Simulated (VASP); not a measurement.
**IrCl2: a set of VASP runs**

Several runs on IrCl2, each with its own level, job or cell. The steps: rough relaxation of the start cell, second relaxation, reference run, full relaxation (PBEsol, cell expanded, through ASE) and full relaxation (PBE + TS/HI + U, atoms displaced, through ASE). The cell is generated by rule, not measured, and may not be a known phase.

Main program and level: VASP 6.6.1; PBE, no spin polarisation; plane waves and PAW (Ir, Cl), in the first sound run; inputs show where later runs differ.

## (1) Starting point

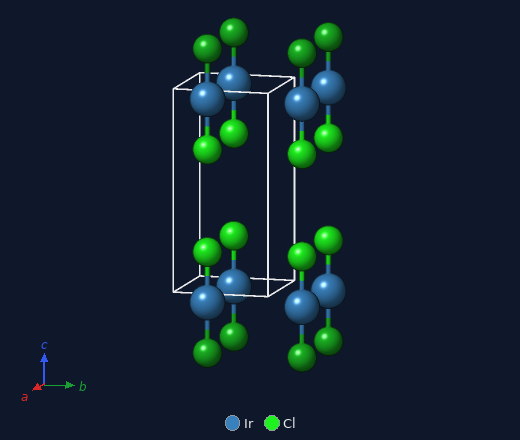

Start, viewed slightly off an axis; iridium blue, chlorine green. 2×2×1 cells are drawn. Some periodic images of atoms are drawn too.

Coordinates:

```cif
data_structure
_symmetry_space_group_name_H-M 'P 1'
_symmetry_Int_Tables_number 1
_cell_length_a 3.1912
_cell_length_b 3.1912
_cell_length_c 6.7033
_cell_angle_alpha 90.000
_cell_angle_beta 90.000
_cell_angle_gamma 90.000
_cell_volume 68.26
loop_
_atom_site_label
_atom_site_type_symbol
_atom_site_fract_x
_atom_site_fract_y
_atom_site_fract_z
_atom_site_occupancy
Ir1 Ir 0.50000 0.50000 0.00000 1
Cl2 Cl 0.50000 0.50000 0.24820 1
Cl3 Cl 0.50000 0.50000 0.75180 1
```

## (2) Rough relaxation of the start cell

The start is only an estimate, so a cheap relaxation brings it near a minimum before any careful run. PBE, the usual starting point, adds the gradient of the density.

Input file INCAR:

```
SYSTEM = IrCl2
PREC = Normal
ENCUT = 400
EDIFF = 1E-05
NELM = 60
ISMEAR = -1
SIGMA = 0.05
LREAL = .FALSE.
ALGO = Fast
GGA = PE
NBANDS = 17
LORBIT = 11
LWAVE = .FALSE.
LCHARG = .FALSE.
IBRION = 2
NSW = 40
ISIF = 3
EDIFFG = -0.04
```

Input file POSCAR:

```
IrCl2
1.0
    3.1911837800      0.0000000000      0.0000000000
    0.0000000000      3.1911837800      0.0000000000
    0.0000000000      0.0000000000      6.7033176600
Ir Cl
1 2
Direct
    0.5000000000      0.5000000000      0.0000000000
    0.5000000000      0.5000000000      0.2481988400
    0.5000000000      0.5000000000      0.7518011600
```

Input file KPOINTS:

```
Automatic mesh
0
Gamma
5 5 3
0 0 0
```

PAW data sets: Ir and Cl (PBE family, release 64).

On the command line:

```console
> mpirun -np 1 vasp_std
```

Log:

```text
[banner, memory and clock lines left out]
running    1 mpi-ranks, on    1 nodes
[...]
LDA part: xc-table for (Slater+PW92), standard interpolation
 POSCAR, INCAR and KPOINTS ok, starting setup
[...]
entering main loop
       N       E                     dE             d eps       ncg     rms          rms(c)
DAV:   1     0.192191680996E+03    0.19219E+03   -0.92442E+03   408   0.964E+02
DAV:   2     0.155059295938E+02   -0.17669E+03   -0.17004E+03   447   0.278E+02
DAV:   3     0.207150473545E+01   -0.13434E+02   -0.13312E+02   507   0.829E+01
DAV:   4     0.184231208919E+01   -0.22919E+00   -0.22886E+00   550   0.125E+01
[...]
RMM:  11     0.279291467760E+01   -0.96219E-05   -0.94466E-04   445   0.223E-01    0.180E-01
RMM:  12     0.279291853977E+01    0.38622E-05   -0.18049E-04   408   0.952E-02    0.868E-02
RMM:  13     0.279291591978E+01   -0.26200E-05   -0.42750E-05   325   0.458E-02
   1 F= 0.27929159E+01 E0= 0.28044763E+01  d E =0.279292E+01
[...]
|     The electronic self-consistency was not achieved in the given           |
[... from here on, the cycles between the ionic steps are left out ...]
   2 F= 0.37831659E+04 E0= 0.37831731E+04  d E =0.378037E+04
[...]
|     The electronic self-consistency was not achieved in the given           |
   4 F= 0.19538442E+03 E0= 0.19539564E+03  d E =0.192592E+03
   7 F= 0.16281178E+03 E0= 0.16283562E+03  d E =0.160019E+03
  10 F= 0.16265790E+03 E0= 0.16268160E+03  d E =0.159865E+03
  13 F= 0.16265616E+03 E0= 0.16267986E+03  d E =0.159863E+03
  16 F= 0.19297661E+01 E0= 0.19514819E+01  d E =-.160726E+03
  19 F= -.85552304E+01 E0= -.85359439E+01  d E =-.171211E+03
  22 F= -.92228777E+01 E0= -.92029027E+01  d E =-.171879E+03
  25 F= -.54848626E+01 E0= -.54636913E+01  d E =-.168141E+03
  28 F= -.11441742E+02 E0= -.11415127E+02  d E =-.174098E+03
  31 F= -.11502088E+02 E0= -.11475753E+02  d E =-.603461E-01
  34 F= -.11567204E+02 E0= -.11541277E+02  d E =-.125462E+00
  37 F= -.11784609E+02 E0= -.11766258E+02  d E =-.217404E+00
  39 F= -.11797371E+02 E0= -.11782065E+02  d E =-.230167E+00
  40 F= -.11798021E+02 E0= -.11782417E+02  d E =-.230817E+00
[...]
```

Elapsed: 2.1 min, on 1 MPI rank of Intel Xeon Platinum 8259CL at 2.50GHz (Skylake/Cascade Lake), shared host; peak memory 0.14 GiB.

The logs omit lines about the potential files and the build; timing stands in the text.

Parts of OUTCAR (step 2):

```text
 k-point     1 :       0.0000    0.0000    0.0000
  band No.  band energies     occupation
    ...
      6      -2.1160      2.00000
      7      -0.5787      2.00000
      8      -0.5787      2.00000
      9       1.1020      2.00000
     10       1.1020      2.00000
     11       2.0740      0.05386
     12       2.7161      0.00000
     13       2.7161      0.00000
     14       5.0923      0.00000
     15       8.8898      0.00000
    ...

  Total        0.1689889      0.1689889      0.7682775      0.0000000     -0.0000000      0.0000000
  in kB        3.4847046      3.4847046     15.8425768      0.0000000     -0.0000000      0.0000000
  external PRESSURE =       7.6039954 kB  Pullay stress =       0.0000000 kB

 POSITION                                       TOTAL-FORCE (eV/Angst)
 -----------------------------------------------------------------------------------
      1.44691      1.44691      0.00000         0.000000     -0.000000      0.000000
      1.44691      1.44691      2.19300        -0.000000      0.000000      0.453042
      1.44691      1.44691      7.08511         0.000000     -0.000000     -0.453042
 -----------------------------------------------------------------------------------
    total drift:                                0.000000      0.000000     -0.000000

  FREE ENERGIE OF THE ION-ELECTRON SYSTEM (eV)
  ---------------------------------------------------
  free  energy   TOTEN  =       -11.7980213932 eV

  energy  without entropy=      -11.7668135887  energy(sigma->0) =      -11.78241749

[... 19 further parts left out ...]
[key lines of the parts left out:]
E-fermi :   1.8946
```

CONTCAR:

```
IrCl2
   1.00000000000000
     2.8938210488676575   -0.0000000000000000    0.0000000000000000
    -0.0000000000000000    2.8938210488676575    0.0000000000000000
    -0.0000000000000000    0.0000000000000000    9.2781105682812619
  Ir              Cl
     1     2
Direct
     0.5000000000000000    0.5000000000000000    0.0000000000000000
     0.5000000000000000    0.5000000000000000    0.2363633040891805
     0.5000000000000000    0.5000000000000000    0.7636366959108195
```

The relaxation used up its NSW steps before forces and stress met EDIFFG.

The next step goes on from the cell that it reached.

## (3) Second relaxation

A relaxation keeps the plane waves of the cell it began with, so it is repeated from the new cell, on a basis made for it. The mesh changes with the cell too.

INCAR is that of step 2.

Input file POSCAR:

```
IrCl2
1.0
    2.8938210489      0.0000000000      0.0000000000
    0.0000000000      2.8938210489      0.0000000000
    0.0000000000      0.0000000000      9.2781105683
Ir Cl
1 2
Direct
    0.5000000000      0.5000000000      0.0000000000
    0.5000000000      0.5000000000      0.2363633041
    0.5000000000      0.5000000000      0.7636366959
```

Input file KPOINTS:

```
Automatic mesh
0
Gamma
6 6 2
0 0 0
```

On the command line:

```console
> mpirun -np 1 vasp_std
```

Log:

```text
[... set-up lines as in an earlier step ...]
 entering main loop
       N       E                     dE             d eps       ncg     rms          rms(c)
DAV:   1     0.162520043590E+03    0.16252E+03   -0.86834E+03   680   0.939E+02
DAV:   2    -0.637015650904E+00   -0.16316E+03   -0.15683E+03   833   0.263E+02
DAV:   3    -0.128014649589E+02   -0.12164E+02   -0.12016E+02   790   0.743E+01
DAV:   4    -0.130123393696E+02   -0.21087E+00   -0.21054E+00   929   0.117E+01
DAV:   5    -0.130168843022E+02   -0.45449E-02   -0.45443E-02   886   0.160E+00    0.158E+01
RMM:   6    -0.127085527256E+02    0.30833E+00   -0.37725E+00   683   0.161E+01    0.111E+01
RMM:   7    -0.120971395297E+02    0.61141E+00   -0.75753E-01   680   0.912E+00    0.600E+00
RMM:   8    -0.119087621023E+02    0.18838E+00   -0.34307E-01   680   0.507E+00    0.880E-01
RMM:   9    -0.119154144045E+02   -0.66523E-02   -0.10573E-01   758   0.221E+00    0.329E-01
RMM:  10    -0.119157027685E+02   -0.28836E-03   -0.15429E-02   721   0.726E-01    0.209E-01
RMM:  11    -0.119151967601E+02    0.50601E-03   -0.35045E-03   681   0.454E-01    0.138E-01
RMM:  12    -0.119152837910E+02   -0.87031E-04   -0.13065E-03   779   0.233E-01    0.790E-02
RMM:  13    -0.119152515015E+02    0.32290E-04   -0.12326E-04   666   0.781E-02    0.508E-02
RMM:  14    -0.119152358267E+02    0.15675E-04   -0.14725E-04   646   0.906E-02    0.167E-02
RMM:  15    -0.119152302719E+02    0.55548E-05   -0.27684E-05   502   0.609E-02
   1 F= -.11915230E+02 E0= -.11900294E+02  d E =-.119152E+02
 curvature:   0.00 expect dE= 0.000E+00 dE for cont linesearch  0.000E+00
 trial: gam= 0.00000 g(F)=  0.582E-03 g(S)=  0.553E-02 ort = 0.000E+00 (trialstep = 0.100E+01)
 search vector abs. value=  0.611E-02
 bond charge predicted
       N       E                     dE             d eps       ncg     rms          rms(c)
DAV:   1    -0.119519220765E+02   -0.36686E-01   -0.10048E+00   818   0.956E+00    0.124E+00
RMM:   2    -0.119220187755E+02    0.29903E-01   -0.64559E-02   680   0.219E+00    0.651E-01
RMM:   3    -0.119187480346E+02    0.32707E-02   -0.23830E-02   680   0.109E+00    0.476E-01
RMM:   4    -0.119156574261E+02    0.30906E-02   -0.10379E-02   681   0.941E-01    0.298E-01
RMM:   5    -0.119157809068E+02   -0.12348E-03   -0.22177E-03   683   0.460E-01    0.101E-01
RMM:   6    -0.119158091231E+02   -0.28216E-04   -0.14029E-03   701   0.263E-01    0.421E-02
RMM:   7    -0.119158174975E+02   -0.83743E-05   -0.22396E-04   693   0.136E-01    0.311E-02
RMM:   8    -0.119158163873E+02    0.11102E-05   -0.58244E-05   610   0.541E-02
   2 F= -.11915816E+02 E0= -.11900403E+02  d E =-.586115E-03
[...]
3 F= -.11916944E+02 E0= -.11901747E+02  d E =-.171397E-02
[...]
4 F= -.11917488E+02 E0= -.11902155E+02  d E =-.543499E-03
 trial-energy change:   -0.000543  1 .order   -0.000529   -0.003234    0.002177
 step:   0.5435(harm=  0.5435)  dis= 0.00042  next Energy=   -11.917911 (dE=-0.967E-03)
 bond charge predicted
       N       E                     dE             d eps       ncg     rms          rms(c)
DAV:   1    -0.119214756660E+02   -0.39842E-02   -0.12352E-01   722   0.276E+00    0.355E-01
RMM:   2    -0.119185054712E+02    0.29702E-02   -0.48973E-03   680   0.613E-01    0.163E-01
RMM:   3    -0.119181840953E+02    0.32138E-03   -0.18529E-03   680   0.291E-01    0.108E-01
RMM:   4    -0.119179383471E+02    0.24575E-03   -0.63857E-04   680   0.237E-01    0.640E-02
RMM:   5    -0.119179316653E+02    0.66817E-05   -0.13639E-04   671   0.113E-01    0.241E-02
RMM:   6    -0.119179334350E+02   -0.17697E-05   -0.62445E-05   633   0.576E-02
   5 F= -.11917933E+02 E0= -.11902657E+02  d E =-.989196E-03
 curvature:  -0.44 expect dE=-0.836E-05 dE for cont linesearch -0.540E-06
 trial: gam= 0.02971 g(F)=  0.112E-04 g(S)=  0.762E-05 ort = 0.841E-04 (trialstep = 0.836E+00)
 search vector abs. value=  0.290E-04
 reached required accuracy - stopping structural energy minimisation
```

Elapsed: 19 s, on 1 MPI rank; peak memory 0.13 GiB.

OUTCAR, selected parts (step 3):

```text
  LATTYP: Found a simple tetragonal cell.
 ALAT       =     2.8938210489
 C/A-ratio  =     3.2061797919

The static configuration has the point symmetry D_4h.

 Found     20 irreducible k-points:

   k-points           NKPTS =     20   k-points in BZ     NKDIM =     20   number of bands    NBANDS=     17

   dimension x,y,z NGX =    14 NGY =   14 NGZ =   48
   dimension x,y,z NGXF=    28 NGYF=   28 NGZF=   96

   ENCUT  =  400.0 eV  29.40 Ry    5.42 a.u.   4.72  4.72 15.13*2*pi/ulx,y,z

   NELECT =      23.0000    total number of electrons

 E-fermi :   1.7761

 k-point     1 :       0.0000    0.0000    0.0000
  band No.  band energies     occupation
    ...
      6      -1.6589      2.00000
      7      -0.7133      2.00000
      8      -0.7133      2.00000
      9       0.7851      2.00000
     10       0.7851      2.00000
     11       2.2655      0.00011
     12       2.5207      0.00000
     13       2.5207      0.00000
     14       4.9190      0.00000
     15       8.7151      0.00000
    ...

 k-point     2 :       0.1667    0.0000    0.0000
  band No.  band energies     occupation
    ...
      7      -1.4042      2.00000
      8      -0.6231      2.00000
      9      -0.2082      2.00000
     10       0.8999      2.00000
     11       1.7659      1.10134
     12       1.8962      0.16589
     13       2.5935      0.00000
     14       5.1931      0.00000
     15       8.8042      0.00000
     16       9.7469      0.00000
    ...

  Total        0.0118440      0.0118440      0.0139119      0.0000000     -0.0000000      0.0000000
  in kB        0.2408979      0.2408979      0.2829563      0.0000000     -0.0000000      0.0000000
  external PRESSURE =       0.2549174 kB  Pullay stress =       0.0000000 kB

  energy-cutoff  :      400.00
  volume of cell :       78.77
      direct lattice vectors                 reciprocal lattice vectors
     2.913245875  0.000000000  0.000000000     0.343259733  0.000000000  0.000000000
     0.000000000  2.913245875  0.000000000     0.000000000  0.343259733 -0.000000000
     0.000000000  0.000000000  9.281595173     0.000000000 -0.000000000  0.107740101

 POSITION                                       TOTAL-FORCE (eV/Angst)
 -----------------------------------------------------------------------------------
      1.45662      1.45662      0.00000         0.000000      0.000000     -0.000000
      1.45662      1.45662      2.19547         0.000000      0.000000      0.010785
      1.45662      1.45662      7.08612         0.000000     -0.000000     -0.010785
 -----------------------------------------------------------------------------------
    total drift:                                0.000000     -0.000000     -0.000000

  FREE ENERGIE OF THE ION-ELECTRON SYSTEM (eV)
  ---------------------------------------------------
  free  energy   TOTEN  =       -11.9179334350 eV

  energy  without entropy=      -11.8873797902  energy(sigma->0) =      -11.90265661

 reached required accuracy - stopping structural energy minimisation

 total charge
# of ion       s       p       d       tot
------------------------------------------
    1        0.625   0.514   6.881   8.020
    2        1.620   3.436   0.000   5.056
    3        1.620   3.436   0.000   5.056
--------------------------------------------------
tot          3.866   7.386   6.881  18.133

[... 1 part as in an earlier step ...]

[... 7 further parts left out ...]
```

CONTCAR:

```
IrCl2
   1.00000000000000
     2.9132458749675045    0.0000000000000000    0.0000000000000000
     0.0000000000000000    2.9132458749675045    0.0000000000000000
     0.0000000000000000    0.0000000000000000    9.2815951726650958
  Ir              Cl
     1     2
Direct
     0.5000000000000000    0.5000000000000000    0.0000000000000000
     0.5000000000000000    0.5000000000000000    0.2365403885551415
     0.5000000000000000    0.5000000000000000    0.7634596114448585
```

This run has no spin polarisation, although Ir can carry a moment. Its electron count is odd, so without a moment it is a metal by construction. The k-mesh is coarse for a metal. The bonds form layers, held to each other by dispersion, which PBE lacks, so the spacing between them is unreliable. LASPH is off, so gradient terms of the non-spherical density inside the spheres are left out; for open d or f shells this can shift gaps and moments. This relaxation is a rough one on cheap settings, only to bring the start near its minimum. The run keeps the 16 symmetry operations of its start, so it cannot find a distortion of lower symmetry.

The steps of the relaxation:

| step | energy less that of the first step (eV) | largest force (eV/Å) | pressure (GPa) | volume (Å³) |
| --- | --- | --- | --- | --- |
| 1 | 0.0000 | 0.0777 | 0.69 | 77.70 |
| 2 | -0.0006 | 0.1863 | -0.53 | 78.96 |
| 3 | -0.0017 | 0.0638 | -0.04 | 78.38 |
| 4 | -0.0023 | 0.0658 | -0.02 | 79.03 |
| 5 | -0.0027 | 0.0108 | 0.03 | 78.77 |

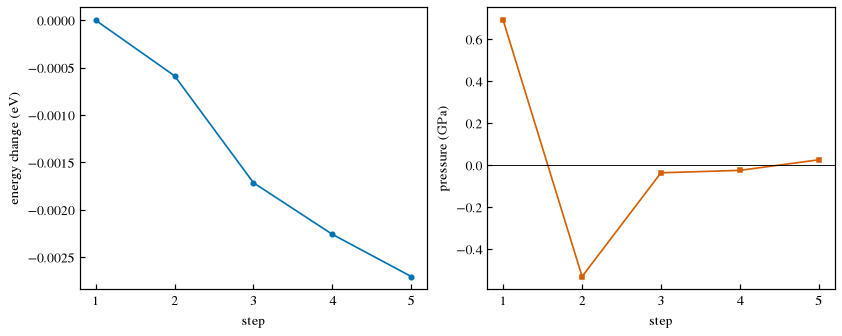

Energy and pressure along the relaxation.

| conventional cell, symmetrised | before | after | change |
| --- | --- | --- | --- |
| a (Å) | 2.894 | 2.913 | +0.7 % |
| b (Å) | 2.894 | 2.913 | +0.7 % |
| c (Å) | 9.278 | 9.282 | +0.0 % |
| volume (Å³/atom) | 25.90 | 26.26 | +1.4 % |

Final coordinates:

```xyz
3
Lattice="2.9132 0.0000 0.0000 0.0000 2.9132 0.0000 0.0000 0.0000 9.2816" Properties=species:S:1:pos:R:3 pbc="T T T"
Ir    1.4566    1.4566    0.0000
Cl    1.4566    1.4566    2.1955
Cl    1.4566    1.4566    7.0861
```

Numbers from this step:

```yaml
electrons: 23
bands: 17
irreducible_k_points: 20
symmetry_operations: 16
free_energy_toten: -11.92 eV
energy_at_zero_smearing: -11.90 eV
fermi_energy: 1.776 eV
pressure: 0.02549 GPa
metallic: yes
scf_cycles_over_all_ionic_steps: 43
```

It ends with a largest force of 0.011 eV/Å and a pressure of 0.03 GPa.

(Continued in part 2 of 3.)

[Lines on the potential files, build, host, timing and source positions are cut from VASP's logs without a mark.]

[Logs are printed without paths, hosts, clocks, repeated set-up lines and the standing remarks that a program may print on its own settings, such as how far it seeks lower states.]

[Hosts, paths, dates, database ids (printed as entryN), source tags and the programs' standing remarks are cut or masked in the printed files.]

[A measured line is paired with the nearest computed mode of its activity, which favours agreement.]

[In band tables of VASP the shares of atoms and orbitals are scaled to a sum of 1 inside the atoms' spheres.]
